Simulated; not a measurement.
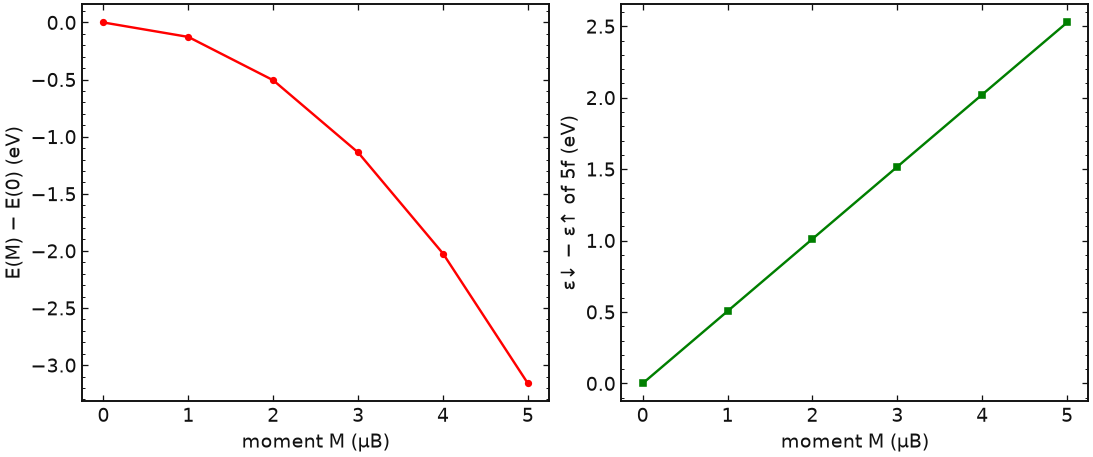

For Bk in [Rn] 5f9 7s2, the spin moment of the 5f shell is fixed at a series of values. All numbers are computed, not measured: scalar-relativistic Kohn-Sham, LDA (Slater exchange, Perdew-Wang correlation), spin-polarised, spherical densities, point nucleus (the in-house radial solver). The plot shows the energy and the exchange splitting.

> What is the spin-polarisation energy, and which exchange integral follows?

The energy falls with the moment, to −3.16 eV at M = 5 μB, the largest moment run, in line with Hund's first rule (at fractional spins the functional's fractional-spin error adds to the fall). A fit E = −I M²/4 gives an exchange integral I of about 0.51 eV, and the exchange splitting grows nearly in proportion to M, to 2.53 eV (0.51 eV per μB).

Time and hardware: 6 timed runs behind this took 0.42 to 0.43 s of wall time each (median 0.43 s), on one thread (processor not recorded).
